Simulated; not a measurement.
**IrRu2: what a guessed cell relaxes into**

Where does this trial cell of IrRu2 go when cell and atoms are let free?

Program: an electronic-structure code. Level of theory: DFT PBE, scalar-relativistic, plane waves, PAW. These are calculated values, not measurements.

## (1) Starting point

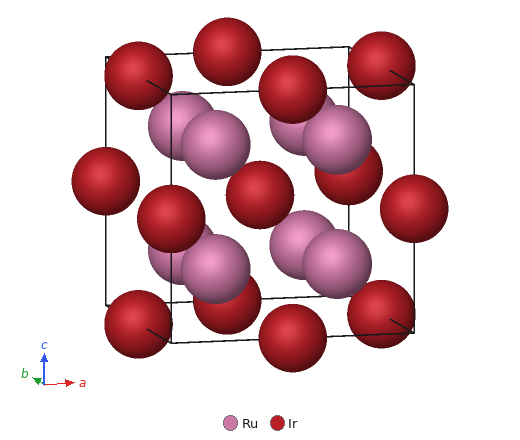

Start, viewed slightly off an axis; ruthenium pink, iridium red. The cell drawn here is the conventional one.

As a file:

```
Ru Ir
1.0
     0.00000    2.83755    2.83755
     2.83755    0.00000    2.83755
     2.83755    2.83755    0.00000
Ru Ir
2 1
Direct
  0.25000 0.25000 0.25000
  0.75000 0.75000 0.75000
  0.50000 0.50000 0.50000
```

Recipe of the guess: random cell by space group and Wyckoff sites (Fm-3m, No. 225). Its size is a rough estimate.

## (2) A first look at the guess

input.yaml reads:

```yaml
crystal:
  lattice:
    - [0.0, 2.83755446, 2.83755446]
    - [2.83755446, 0.0, 2.83755446]
    - [2.83755446, 2.83755446, 0.0]
  atoms:
    - { symbol: Ru, position: [0.25, 0.25, 0.25] }
    - { symbol: Ru, position: [0.75, 0.75, 0.75] }
    - { symbol: Ir, position: [0.5, 0.5, 0.5] }
basis:
  ecutwfc: 420
kpoints:
  mp_grid: { grid: [6, 6, 6] }
hamiltonian:
  xc: pbe
scf:
  occupations: { method: gaussian, width: 0.1 }
  lower_state_search: "off"
output:
  forces: true
  stress: true
  eigenvalues: true
```

Started as:

```sh
> dft run input.yaml --threads 1 --pin off --max-ram 2560MiB --backend cpu --events-out ev --progress --plain --runs-dir out
```

What it wrote (excerpt; [...] marks lines left out):

```text
[...]
SCF converged after 7 iterations
Free energy (F): -23690.039161 eV
[...]
E sigma→0 (E₀):  -23690.024314 eV
Entropy (-TS):   -0.029693 eV (-9.898 meV/atom)
Fermi energy:    21.643015 eV
[...]
--- Forces (eV/Å), atoms counted from 1 ---
  atom   1  Ru     0.00000000    -0.00000000     0.00000000
  atom   2  Ru     0.00000000    -0.00000000     0.00000000
  atom   3  Ir     0.00000000    -0.00000000     0.00000000
[...]
--- Stress (GPa, compression-positive) ---
       30.731931       0.000000      -0.000000
        0.000000      30.731931       0.000000
       -0.000000       0.000000      30.731931
  P = ⅓ Tr σ = 30.7319 GPa (307.319 kbar)
--- Band table (eV; the first three rows and the last of 16) ---
[...]
```

Wall time 0.8 s (1 thread of Intel Xeon Gold 6455B (Sapphire Rapids), shared host); peak memory 0.34 GiB.

The probe gives pressure 30.7 GPa, largest force 0.00 eV/Å, gap on this mesh none (metal). A guess like this is first relaxed loosely on the coarse mesh.

## (3) Coarse relaxation

Changes to input.yaml since step 2:

```diff
@@ -22 +22,6 @@
   eigenvalues: true
+relax:
+  adjacent_minimum: "off"
+  f_tol: 0.04
+  max_steps: 70
+  cell: { stress_tol: 0.4 }
```

Started as:

```sh
> dft run input.yaml --threads 1 --pin off --max-ram 2560MiB --backend cpu --events-out ev --progress --plain --runs-dir out
```

What it wrote:

```text
Warning: RAYON_NUM_THREADS=1 ignored (pool sized by the plan → 1); use --threads N
Engine: dft, x86_64-unknown-linux-gnu
Pseudopotentials: kind: paw
Pseudopotential: Ru, paw, valence charge 16, recommended cutoff 420 eV (normal), Ru.paw
Pseudopotential: Ir, paw, valence charge 17, recommended cutoff 420 eV (normal), Ir.paw
Functional definition: PBE
  parameter kappa = 0.804
  parameter beta = 0.06672455060314922
  exchange = pbe_x(kappa = kappa, mu = beta*pi^2/3)
  correlation = pbe_c(beta = beta)
Crystal: 3 atoms, lattice volume = 45.694 Å³
Basis set: ecut = 420 eV, 893 PW (Γ), exchange–correlation on 54×54×54 points (8 copies of the dense FFT grid, shifted against one another)
Bands: 30, of which v1, the nominal top of the filled ones, is band 25 counted from 1 (24 counted from 0)
Symmetry: 48 space group operations
Space group: Fm-3m (ITA 225), of the structure as read, at distance tolerance 3.6e-5 Å
k-points: 16 of 216
Non-local potential: Ru, projectors of the file, l = 0: 3, l = 1: 2, l = 2: 2, l = 3: 1
Non-local potential: Ir, projectors of the file, l = 0: 3, l = 1: 2, l = 2: 2, l = 3: 1
PAW form: soft (Blöchl's): semilocal exchange-correlation on the pseudo side does not see the compensation charge
PAW one-centre angular grid: Ru, 590 points (default); XC on 64 Gauss nodes
PAW one-centre angular grid: Ir, 590 points (default); XC on 64 Gauss nodes
Initial density: superposition of atomic densities (neutral atoms: chi_scale 0, normalization atom), corrected by the library's trained network
Initial wavefunctions: pseudopotential atomic-orbital guess
Functional: x = pbe(κ = 0.804, μ = 0.2195149727645171), c = pbe(β = 0.06672455060314922)
SCF iter   1: F=—  HF=-23690.038358 eV  |F-HF|=—  |Δ(HF+E_count)|=         —  Δρ=6.98e-3  dr2=1.22e-2  ethr=1.77e-3  ⟨swp⟩=5.7  Hψ=1772  notcnv=0
preconditioner: auto → Kerker (q_TF=auto, 2.760 Å⁻¹)  [metal: Δε(μ)=0.057 eV  Ē_g=6.096 eV  σ=0.100 eV  W_gap=0.31  n_scr=14 (ndim 8)  ℏωp=27.5 eV  f_vac=0.009  D(μ)=6.14/eV (n_scr^D=88)]
SCF iter   2: F=—  HF=-23690.038896 eV  |F-HF|=—  |Δ(HF+E_count)|=   5.38e-4  Δρ=3.81e-3  dr2=3.53e-3  ethr=2.49e-5  ⟨swp⟩=2.1  Hψ=826  notcnv=0
SCF iter   3: F=—  HF=-23690.039150 eV  |F-HF|=—  |Δ(HF+E_count)|=   2.54e-4  Δρ=4.42e-4  dr2=9.61e-5  ethr=7.20e-6  ⟨swp⟩=2.1  Hψ=667  notcnv=0
SCF iter   4: F=—  HF=-23690.039157 eV  |F-HF|=—  |Δ(HF+E_count)|=   7.41e-6  Δρ=1.29e-4  dr2=1.22e-5  ethr=1.96e-7  ⟨swp⟩=2.0  Hψ=686  notcnv=0
SCF iter   5: F=—  HF=-23690.039160 eV  |F-HF|=—  |Δ(HF+E_count)|=   3.16e-6  Δρ=4.90e-5  dr2=1.82e-6  ethr=2.50e-8  ⟨swp⟩=2.0  Hψ=658  notcnv=0
SCF iter   6: F=—  HF=-23690.039161 eV  |F-HF|=—  |Δ(HF+E_count)|=   5.35e-7  Δρ=1.54e-5  dr2=1.17e-7  ethr=3.71e-9  ⟨swp⟩=2.0  Hψ=709  notcnv=0
SCF iter   7: F=-23690.039161 eV  HF=-23690.039161 eV  |F-HF|=4.62e-10  |Δ(HF+E_count)|=   1.08e-8  Δρ=2.53e-6  dr2=2.06e-9  ethr=2.04e-10  ⟨swp⟩=5.5  Hψ=1625  notcnv=0
SCF 1 converged in 7 iterations: F = -23690.039161 eV  dr2 = 2.06e-9
relax step   1: F+E_penalty+E_count = -23690.03916079 eV  Δ(F+E_penalty+E_count) = +0.000e0 eV  max|allowed force component| = 6.168e-18 eV/Å  Δτ_max = 0.0000 Å  P = +30.732 GPa  Ω = 45.694 Å³  (7 SCF iters, dr2 threshold 1.00e-7 eV, accepted)
Crystal: 3 atoms, lattice volume = 52.708 Å³
Basis set: ecut = 420 eV, 965 PW (Γ), exchange–correlation on 54×54×54 points (8 copies of the dense FFT grid, shifted against one another)
Initial density: handed on by an earlier stage of this run
Initial wavefunctions: those handed on with the density
iter 1 solved again at ethr=1.33e-4 eV; its pass at ethr=3.10e-3 eV (dr2=6.50e-2 eV) is discarded
SCF iter   1: F=—  HF=-23690.401668 eV  |F-HF|=—  |Δ(HF+E_count)|=         —  Δρ=1.04e-2  dr2=6.52e-2  ethr=1.33e-4  ⟨swp⟩=1.0  Hψ=2588  notcnv=0
preconditioner: auto → LDOS  [metal: Δε(μ)=0.016 eV  Ē_g=5.089 eV  σ=0.100 eV  W_gap=0.09  n_scr=14 (ndim 8)  ℏωp=25.6 eV  f_vac=0.027  D(μ)=7.68/eV (n_scr^D=112)  β→1.0]
SCF iter   2: F=—  HF=-23690.398166 eV  |F-HF|=—  |Δ(HF+E_count)|=   3.50e-3  Δρ=3.91e-3  dr2=7.77e-3  ethr=1.33e-4  ⟨swp⟩=2.1  Hψ=665  notcnv=0
SCF iter   3: F=—  HF=-23690.398306 eV  |F-HF|=—  |Δ(HF+E_count)|=   1.40e-4  Δρ=2.26e-3  dr2=3.28e-3  ethr=1.59e-5  ⟨swp⟩=2.9  Hψ=878  notcnv=0
SCF iter   4: F=—  HF=-23690.397827 eV  |F-HF|=—  |Δ(HF+E_count)|=   4.80e-4  Δρ=8.34e-4  dr2=5.51e-4  ethr=6.70e-6  ⟨swp⟩=2.1  Hψ=692  notcnv=0
SCF iter   5: F=—  HF=-23690.397776 eV  |F-HF|=—  |Δ(HF+E_count)|=   5.11e-5  Δρ=1.17e-4  dr2=5.31e-6  ethr=1.12e-6  ⟨swp⟩=1.0  Hψ=480  notcnv=0
SCF iter   6: F=—  HF=-23690.397805 eV  |F-HF|=—  |Δ(HF+E_count)|=   2.94e-5  Δρ=1.59e-5  dr2=1.49e-7  ethr=6.12e-10  ⟨swp⟩=3.7  Hψ=2152  notcnv=0
SCF iter   7: F=-23690.397805 eV  HF=-23690.397805 eV  |F-HF|=6.22e-10  |Δ(HF+E_count)|=   8.38e-8  Δρ=2.67e-6  dr2=5.20e-9  ethr=3.03e-10  ⟨swp⟩=2.2  Hψ=1576  notcnv=0
SCF 2 converged in 7 iterations: F = -23690.397805 eV  dr2 = 5.20e-9
relax step   2: F+E_penalty+E_count = -23690.39780503 eV  Δ(F+E_penalty+E_count) = -3.586e-1 eV  max|allowed force component| = 6.746e-17 eV/Å  Δτ_max = 0.0000 Å  P = -8.922 GPa  Ω = 52.708 Å³  energy of the carried Pulay correction = -3.486e-3 eV  (7 SCF iters, dr2 threshold 3.00e-7 eV, accepted)
Crystal: 3 atoms, lattice volume = 50.949 Å³
iter 1 solved again at ethr=1.00e-5 eV; its pass at ethr=3.10e-3 eV (dr2=4.91e-3 eV) is discarded
SCF iter   1: F=—  HF=-23690.459013 eV  |F-HF|=—  |Δ(HF+E_count)|=         —  Δρ=2.73e-3  dr2=4.12e-3  ethr=1.00e-5  ⟨swp⟩=2.0  Hψ=2239  notcnv=0
preconditioner: auto → LDOS  [metal: Δε(μ)=0.011 eV  Ē_g=5.326 eV  σ=0.100 eV  W_gap=0.06  n_scr=14 (ndim 8)  ℏωp=26.0 eV  f_vac=0.016  D(μ)=7.23/eV (n_scr^D=112)  β→1.0]
SCF iter   2: F=—  HF=-23690.458569 eV  |F-HF|=—  |Δ(HF+E_count)|=   4.44e-4  Δρ=1.17e-3  dr2=5.86e-4  ethr=8.41e-6  ⟨swp⟩=2.0  Hψ=665  notcnv=0
SCF iter   3: F=—  HF=-23690.458530 eV  |F-HF|=—  |Δ(HF+E_count)|=   3.90e-5  Δρ=5.90e-4  dr2=2.20e-4  ethr=1.20e-6  ⟨swp⟩=2.3  Hψ=840  notcnv=0
SCF iter   4: F=—  HF=-23690.458510 eV  |F-HF|=—  |Δ(HF+E_count)|=   2.05e-5  Δρ=2.23e-4  dr2=4.34e-5  ethr=4.49e-7  ⟨swp⟩=2.8  Hψ=804  notcnv=0
SCF iter   5: F=—  HF=-23690.458506 eV  |F-HF|=—  |Δ(HF+E_count)|=   3.95e-6  Δρ=3.98e-5  dr2=1.03e-6  ethr=8.86e-8  ⟨swp⟩=1.0  Hψ=480  notcnv=0
SCF iter   6: F=-23690.458506 eV  HF=-23690.458506 eV  |F-HF|=2.91e-9  |Δ(HF+E_count)|=   6.81e-9  Δρ=4.16e-6  dr2=9.82e-9  ethr=6.12e-10  ⟨swp⟩=4.8  Hψ=1618  notcnv=0
SCF 3 converged in 6 iterations: F = -23690.458506 eV  dr2 = 9.82e-9
relax step   3: F+E_penalty+E_count = -23690.45850605 eV  Δ(F+E_penalty+E_count) = -6.070e-2 eV  max|allowed force component| = 7.286e-17 eV/Å  Δτ_max = 0.0000 Å  P = -1.746 GPa  Ω = 50.949 Å³  energy of the carried Pulay correction = -2.659e-3 eV  (6 SCF iters, dr2 threshold 3.00e-7 eV, accepted)
Crystal: 3 atoms, lattice volume = 50.539 Å³
iter 1 solved again at ethr=4.08e-7 eV; its pass at ethr=3.10e-3 eV (dr2=2.00e-4 eV) is discarded
SCF iter   1: F=—  HF=-23690.460784 eV  |F-HF|=—  |Δ(HF+E_count)|=         —  Δρ=6.19e-4  dr2=2.07e-4  ethr=4.08e-7  ⟨swp⟩=2.0  Hψ=2128  notcnv=0
preconditioner: auto → LDOS  [metal: Δε(μ)=0.017 eV  Ē_g=5.377 eV  σ=0.100 eV  W_gap=0.10  n_scr=14 (ndim 8)  ℏωp=26.1 eV  f_vac=0.016  D(μ)=7.09/eV (n_scr^D=112)  β→1.0]
SCF iter   2: F=—  HF=-23690.460775 eV  |F-HF|=—  |Δ(HF+E_count)|=   9.37e-6  Δρ=2.55e-4  dr2=2.81e-5  ethr=4.08e-7  ⟨swp⟩=2.0  Hψ=663  notcnv=0
SCF iter   3: F=—  HF=-23690.460774 eV  |F-HF|=—  |Δ(HF+E_count)|=   1.34e-6  Δρ=1.33e-4  dr2=1.07e-5  ethr=5.73e-8  ⟨swp⟩=2.2  Hψ=839  notcnv=0
SCF iter   4: F=—  HF=-23690.460772 eV  |F-HF|=—  |Δ(HF+E_count)|=   1.68e-6  Δρ=4.70e-5  dr2=1.58e-6  ethr=2.19e-8  ⟨swp⟩=2.2  Hψ=709  notcnv=0
SCF iter   5: F=-23690.460772 eV  HF=-23690.460772 eV  |F-HF|=2.74e-9  |Δ(HF+E_count)|=   1.44e-7  Δρ=6.32e-6  dr2=1.56e-8  ethr=6.12e-10  ⟨swp⟩=3.1  Hψ=1628  notcnv=0
SCF 4 converged in 5 iterations: F = -23690.460772 eV  dr2 = 1.56e-8
relax step   4: F+E_penalty+E_count = -23690.46077185 eV  Δ(F+E_penalty+E_count) = -2.266e-3 eV  max|allowed force component| = 6.900e-17 eV/Å  Δτ_max = 0.0000 Å  P = +0.146 GPa  Ω = 50.539 Å³  energy of the carried Pulay correction = -2.462e-3 eV  (5 SCF iters, dr2 threshold 3.00e-7 eV, accepted)
Basis set: ecut = 420 eV, 965 PW (Γ), exchange–correlation on 60×60×60 points (8 copies of the dense FFT grid, shifted against one another)
Initial wavefunctions: pseudopotential atomic-orbital guess (no wavefunctions were taken with the density)
iter 1 solved again at ethr=1.53e-7 eV; its pass at ethr=3.10e-3 eV (dr2=7.51e-5 eV) is discarded
SCF iter   1: F=—  HF=-23690.461623 eV  |F-HF|=—  |Δ(HF+E_count)|=         —  Δρ=6.40e-4  dr2=7.48e-6  ethr=1.53e-7  ⟨swp⟩=3.6  Hψ=3090  notcnv=0
preconditioner: auto → LDOS  [metal: Δε(μ)=0.018 eV  Ē_g=5.376 eV  σ=0.100 eV  W_gap=0.10  n_scr=14 (ndim 8)  ℏωp=26.1 eV  f_vac=0.017  D(μ)=7.08/eV (n_scr^D=112)  β→1.0]
SCF iter   2: F=—  HF=-23690.462512 eV  |F-HF|=—  |Δ(HF+E_count)|=   8.89e-4  Δρ=3.10e-5  dr2=3.02e-7  ethr=1.53e-8  ⟨swp⟩=2.0  Hψ=803  notcnv=0
SCF iter   3: F=—  HF=-23690.462516 eV  |F-HF|=—  |Δ(HF+E_count)|=   3.29e-6  Δρ=1.42e-5  dr2=9.35e-8  ethr=6.15e-10  ⟨swp⟩=2.0  Hψ=868  notcnv=0
SCF iter   4: F=—  HF=-23690.462516 eV  |F-HF|=—  |Δ(HF+E_count)|=   2.35e-8  Δρ=3.07e-6  dr2=7.22e-9  ethr=1.91e-10  ⟨swp⟩=2.7  Hψ=834  notcnv=0
SCF iter   5: F=—  HF=-23690.462516 eV  |F-HF|=—  |Δ(HF+E_count)|=  4.73e-11  Δρ=1.73e-6  dr2=2.29e-9  ethr=3.92e-12  ⟨swp⟩=4.6  Hψ=1600  notcnv=0
SCF iter   6: F=-23690.462516 eV  HF=-23690.462516 eV  |F-HF|=8.37e-11  |Δ(HF+E_count)|=  9.46e-11  Δρ=4.15e-7  dr2=1.11e-10  ethr=3.92e-12  ⟨swp⟩=4.0  Hψ=1459  notcnv=0
SCF 5 converged in 6 iterations: F = -23690.462516 eV  dr2 = 1.11e-10
relax step   5: F+E_penalty+E_count = -23690.46251571 eV  Δ(F+E_penalty+E_count) = -1.744e-3 eV  max|allowed force component| = 7.710e-17 eV/Å  Δτ_max = 0.0000 Å  P = +0.129 GPa  Ω = 50.539 Å³  stress off target by 1.29e-1 GPa  SCF on the basis re-selected at this cell (its energy is not comparable with the rows above)  (6 SCF iters)
basis re-selected at this cell: Δ(F+E_penalty+E_count) = -1.744e-3 eV, ΔP = -0.016 GPa vs the last step (what re-selecting the basis moved, of the pressure what is left beyond the Pulay correction that the steps carried, after the strain that the cell walked since its last selection, with what the two solves' SCF thresholds leave and, on support functions, any second-order correction that the steps lacked; it is no measure of the basis error at this ecutwfc). The dense FFT grid was sized anew with the basis: this SCF ran on 30×30×30 points, the steps before it on 27×27×27, so part of this shift can come from that change (see relax.cell in the input reference). This SCF's stress stands 1.29e-1 GPa from its target on what of the cell is left free (relax.cell.stress_tol is 4.00e-1 GPa) and its largest allowed force component is 7.71e-17 eV/Å (relax.f_tol is 4.00e-2 eV/Å): within both
SCF converged after 6 iterations
Free energy (F): -23690.462516 eV
Harris-Foulkes:  -23690.462516 eV  (|F-HF|=8.37e-11)
Internal energy: -23690.427130 eV  (E = F + TS)
E sigma→0 (E₀):  -23690.444823 eV
Entropy (-TS):   -0.035386 eV (-11.795 meV/atom)
Fermi energy:    19.019441 eV
--- Per-component energies (eV) ---
  E_band       = -437.819497
  E_kinetic    = 1646.327327
  E_local      = -4699.026833  (includes V_loc(G=0)·N_el)
  E_nonlocal   = 762.231658
  E_hartree    = 1651.748480
  E_xc         = -645.767840
  E_vxc        = -774.031696  (∫ρ·V_xc dr)
  E_paw        = -16145.871295  (= ΣΔE_a)
  E_vpaw       = -676.816274  (= ΣTr[D̂ρ^β])
  E_aug_tail   = -0.000331  (compensation charges beyond the density's cutoff)
  E_ewald      = -6260.068295
  E_smearing   = -0.035386  (= −TS)
  E_closure    = 0.000000  (closes the sum)
  Σ components = -23690.462516   (vs F -23690.462516, Δ=0.00e0)
--- Forces (eV/Å), atoms counted from 1 ---
  atom   1  Ru    -0.00000000    -0.00000000    -0.00000000
  atom   2  Ru     0.00000000     0.00000000     0.00000000
  atom   3  Ir     0.00000000    -0.00000000     0.00000000
  max |Σ_I F_I| component: 1.62e-17 eV/Å
--- Stress (GPa, compression-positive) ---
        0.129261       0.000000       0.000000
        0.000000       0.129261       0.000000
        0.000000       0.000000       0.129261
  P = ⅓ Tr σ = 0.1293 GPa (1.293 kbar)
--- Band table (eV; the first three rows and the last of 16) ---
  k-point 0: bands = ["-73.9807", "-53.7286", "-53.6722", "-30.8525", "-30.8525", "-30.8525", "-23.8058", "-23.8058", "-23.8058", "-23.5973", "-23.5973", "-23.5973", "11.1623", "13.3625", "13.3625", "14.8843", "14.8843", "14.8843", "15.4675", "15.4675", "15.4675", "19.1174", "19.1174", "19.6971", "19.6971", "19.6971", "20.0878", "20.0878", "27.2555", "29.6542"]
  k-point 1: bands = ["-73.9806", "-53.7251", "-53.6761", "-30.8537", "-30.8537", "-30.8516", "-23.7913", "-23.7913", "-23.7858", "-23.6203", "-23.6104", "-23.6104", "11.5923", "13.5672", "13.5672", "14.4509", "14.6642", "14.6642", "15.8018", "15.8018", "15.9433", "18.9010", "18.9010", "18.9784", "19.2809", "19.2809", "20.2180", "20.2180", "26.2919", "27.8696"]
  k-point 2: bands = ["-73.9805", "-53.7151", "-53.6866", "-30.8561", "-30.8561", "-30.8496", "-23.7528", "-23.7528", "-23.7442", "-23.6679", "-23.6461", "-23.6461", "12.6520", "14.0928", "14.0928", "14.2062", "14.3946", "14.3946", "16.0220", "16.3417", "16.3417", "17.9702", "17.9702", "18.0759", "19.1331", "19.1331", "20.1326", "20.1326", "22.9258", "28.0296"]
  k-point 15: bands = ["-73.9804", "-53.7062", "-53.6962", "-30.8632", "-30.8570", "-30.8449", "-23.8445", "-23.7989", "-23.7425", "-23.6462", "-23.5921", "-23.5803", "13.4341", "13.4884", "13.8174", "14.3900", "14.4142", "15.8168", "15.8203", "16.1525", "16.9924", "18.0251", "18.0810", "18.4084", "19.2479", "19.9722", "20.4228", "20.8669", "20.9280", "22.0359"]
--- Relaxed structure (4 steps of the walk, 4 accepted, 1 SCFs on fresh bases) ---
  F+E_penalty+E_count = -23690.46251571 eV   max|allowed force component| = 7.710e-17 eV/Å   (the final SCF, on the basis selected at the relaxed cell)
  cell:  # Å, volume = 50.5389 Å³
    - [1.1655663525248661e-33, 2.9344846727951786, 2.9344846727951786]
    - [2.9344846727951786, 2.102239039509501e-33, 2.9344846727951786]
    - [2.9344846727951786, 2.9344846727951786, 3.6662794080444066e-34]
  atoms:
    - { symbol: Ru, position: [0.25, 0.25, 0.25] }
    - { symbol: Ru, position: [0.7499999999999999, 0.7499999999999999, 0.7499999999999999] }
    - { symbol: Ir, position: [0.5, 0.5, 0.5] }
```

It took 4.1 s on 1 thread of Intel Xeon Gold 6455B (Sapphire Rapids), shared host; peak memory 0.37 GiB.

The steps of the relaxation:

```csv
step,E - E(step 1) (eV/cell),largest force component (eV/Å),pressure (GPa),volume (Å³)
1,0.0000,0.0000,30.73,45.69
2,-0.3586,0.0000,-8.92,52.71
3,-0.4193,0.0000,-1.75,50.95
4,-0.4216,0.0000,0.15,50.54
5,-0.4234,0.0000,0.13,50.54
```

Step 1 is the start. Step 5 repeats the geometry before it on a plane-wave basis chosen anew for that cell, so its energy need not be comparable with the rows above.

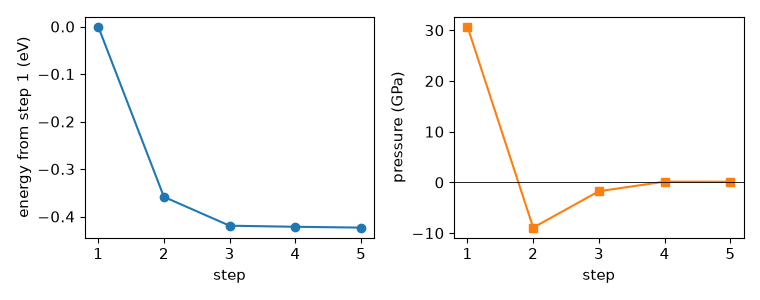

Energy and pressure along the relaxation.

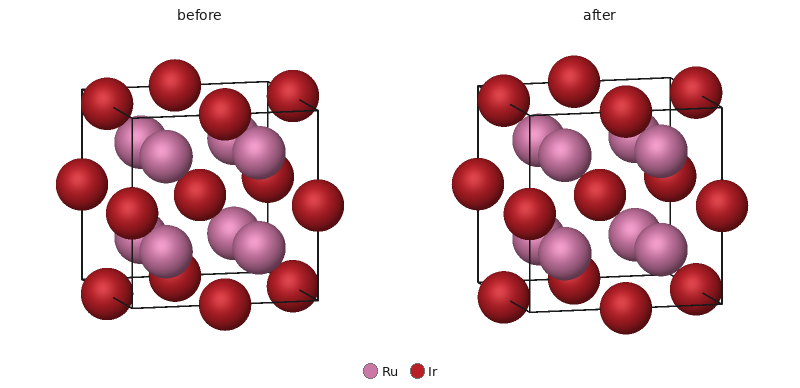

Before and after, at one scale.

Lengths and angles in the start's conventional setting:

|  | before | after | change |
| --- | --- | --- | --- |
| a (Å) | 5.675 | 5.869 | +3.4 % |
| b (Å) | 5.675 | 5.869 | +3.4 % |
| c (Å) | 5.675 | 5.869 | +3.4 % |
| volume (Å³/atom) | 15.23 | 16.85 | +10.6 % |
| shortest distance (Å) | 2.457 | 2.541 | +3.4 % |
| space group (0.01 Å) | Fm-3m | Fm-3m | same |

Forces and stress were held to the start's 48 operations: a distortion of lower symmetry was not tested.

## (4) Spin check on a coarse mesh

input.yaml reads:

```yaml
crystal:
  lattice:
    - [0.0, 2.9344846728, 2.9344846728]
    - [2.9344846728, 0.0, 2.9344846728]
    - [2.9344846728, 2.9344846728, 0.0]
  atoms:
    - { symbol: Ru, position: [0.25, 0.25, 0.25], spin: 1.0 }
    - { symbol: Ru, position: [0.75, 0.75, 0.75], spin: 1.0 }
    - { symbol: Ir, position: [0.5, 0.5, 0.5], spin: 1.0 }
basis:
  ecutwfc: 420
kpoints:
  mp_grid: { grid: [6, 6, 6] }
hamiltonian:
  xc: pbe
scf:
  occupations: { method: gaussian, width: 0.1 }
  lower_state_search: "off"
output:
  forces: true
  stress: true
  eigenvalues: true
  populations: true
magnetization:
  spin_polarized: true
```

Started as:

```sh
> dft run input.yaml --threads 1 --pin off --max-ram 2560MiB --backend cpu --events-out ev --progress --plain --runs-dir out
```

What it wrote (excerpt; [...] marks lines left out):

```text
[...]
SCF converged after 20 iterations
Magnetization: 0.0003 μB (24.5002 up, 24.4998 down)
Absolute magnetization: 0.0003 μB (∫|ρ↑−ρ↓|, with the PAW one-centre terms)
Spin contamination: 0.0000 ħ² per cell (⟨S²⟩ above its minimum at these occupations)
[...]
--- Stress (GPa, compression-positive) ---
        0.129255       0.000000       0.000000
        0.000000       0.129255      -0.000000
       -0.000000       0.000000       0.129255
  P = ⅓ Tr σ = 0.1293 GPa (1.293 kbar)
--- Band table (eV; the first three rows and the last of 32) ---
[...]
--- Löwdin populations: 3 sites ---
  site symbol       q [e]    m [muB]
     0     Ru     16.0637     0.0001
     1     Ru     16.0637     0.0001
     2     Ir     16.5325     0.0001
  spilling = 0.006941 (of n_electrons = 49.000000)
```

It took 3.1 s on 1 thread of Intel Xeon Gold 6455B (Sapphire Rapids), shared host; peak memory 0.36 GiB.

Site by site:

```csv
atom,Löwdin electrons
Ru1,16.06
Ru2,16.06
Ir3,16.53
```

The Löwdin counts miss 0.34 of the 49 electrons, which the atomic orbitals do not span, so they are no charges.

The same cell is solved with trial moments on Ir and Ru. The largest site moment that stays is 0.00 μB and the cell's total 0.00 μB. The workflow keeps spin only above 0.25 μB on a site, so the next run goes without spin.

(Continued in part 2 of 3.)
